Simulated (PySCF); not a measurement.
**Run report: Si$_{2}$H$_{6}$O$_{2}$, NMR shielding calculation**

Si$_{2}$H$_{6}$O$_{2}$, SMILES O[SiH2]O[SiH3], computed with GIAO PBE/pcSseg-1 NMR shielding, non-relativistic, gas phase (PySCF 2.14.0).

The run did not end well. The geometry comes from this level: GFN2-xTB.

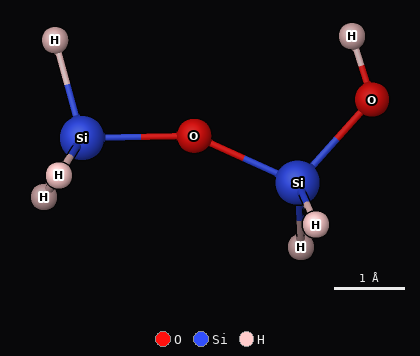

*The structure as given in the input (ball-and-stick view, seen at a tilt).*

Bond lengths as drawn: H–O 0.95 Å, H–Si 1.46 Å and O–Si 1.62 to 1.63 Å.

Input
```
{"job": {"kind": "nmr", "xc": "PBE", "basis": "pcSseg-1", "pop": true, "scf": {"max_cycle": 8}}, "charge": 0, "multiplicity": 1}
O      2.413658    -0.477468    -0.049584
Si     0.900158    -1.040930     0.076186
O     -0.082298     0.236774     0.288422
Si    -1.515811     0.952400     0.499532
H      2.596909     0.453509     0.045872
H      0.541946    -1.689684    -1.177211
H      0.799652    -1.887093     1.257916
H     -2.358412     0.643714    -0.654417
H     -1.179410     2.371669     0.584730
H     -2.107509     0.441763     1.734791
```

The first line tells a small driver script what to run in PySCF; the rest is the geometry in Å.

Run as:
```bash
OMP_NUM_THREADS=1 python <driver script> task.json out
```

Output
```
final grid: 78504 points
cycle   1  E = -732.4051258289  dE =  4.735e-01  |g| = 1.179e+00  |ddm| = 2.898e+00
cycle   2  E = -731.4160976866  dE =  9.890e-01  |g| = 2.491e+00  |ddm| = 3.491e+00
cycle   3  E = -732.6325449314  dE = -1.216e+00  |g| = 1.967e-01  |ddm| = 3.001e+00
cycle   4  E = -732.6363262688  dE = -3.781e-03  |g| = 1.734e-01  |ddm| = 2.958e-01
cycle   5  E = -732.6413873674  dE = -5.061e-03  |g| = 3.310e-02  |ddm| = 1.374e-01
cycle   6  E = -732.6416130764  dE = -2.257e-04  |g| = 3.453e-03  |ddm| = 3.391e-02
cycle   7  E = -732.6416153926  dE = -2.316e-06  |g| = 7.891e-04  |ddm| = 4.078e-03
cycle   8  E = -732.6416155422  dE = -1.496e-07  |g| = 1.514e-04  |ddm| = 1.051e-03
SCF not converged, last energy = -732.6416155422
```

Outcome

- outcome: not converged
- total energy: −732.641616 hartree
- HOMO: −6.92 eV
- LUMO: −0.61 eV
- dipole moment: 1.34 D
- hardware: 1 CPU thread, shared host
- wall time: 4 s
- peak memory: 0.41 GiB

Some settings of this run were drawn to be unusual or wrong. The run did not converge. At least one of its steps failed, so the values that rest on that step are not results.

Hardware used: one thread of Arm Neoverse V2. The machine was shared with other jobs.
